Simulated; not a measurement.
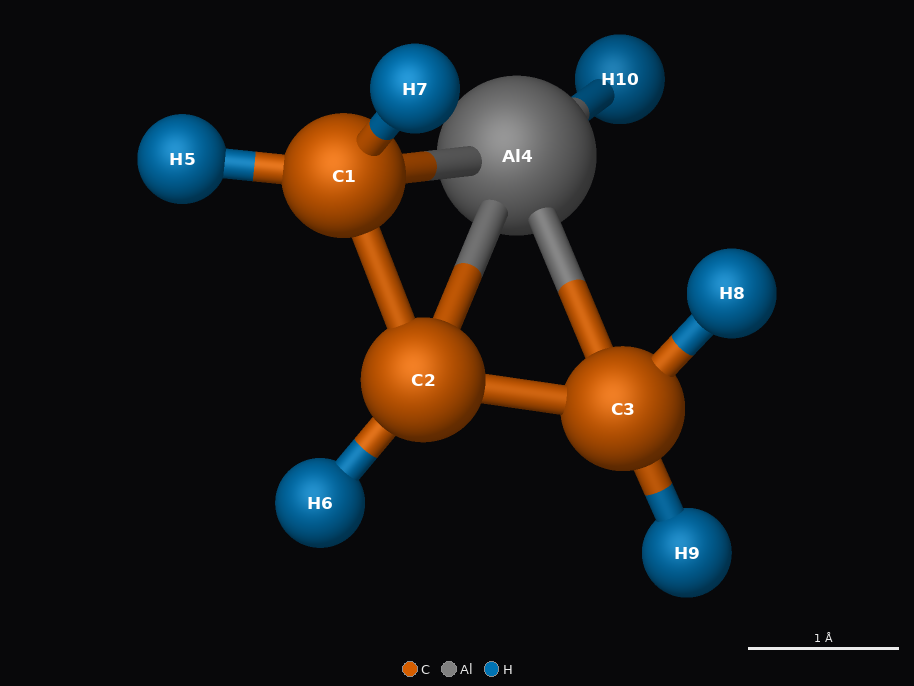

Orthographic view with a scale bar. State: charge +1, singlet. Computed geometry: PBE0-D4/def2-TZVP optimisation. No frequency run is at hand to confirm it as a minimum.

Write Cartesian coordinates in Å in the frame of the picture: x to the right, y up, z towards the viewer, origin at the mean of the atomic positions.

```xyz
10
C3H6Al
C   -0.95   0.69   0.52
C   -0.42  -0.67   0.37
C    0.91  -0.86   0.13
Al   0.20   0.83  -1.04
H   -2.03   0.81   0.53
H   -1.11  -1.49   0.18
H   -0.48   1.28   1.32
H    1.64  -0.09   0.44
H    1.34  -1.83  -0.12
H    0.89   1.34  -2.33
```

The PBE0-D4/def2-TZVP run behind this (10 atoms in its input) needed 55 s of wall time on 2 threads of Intel Xeon at 2.5 GHz. The host was shared, and the program was a development build.
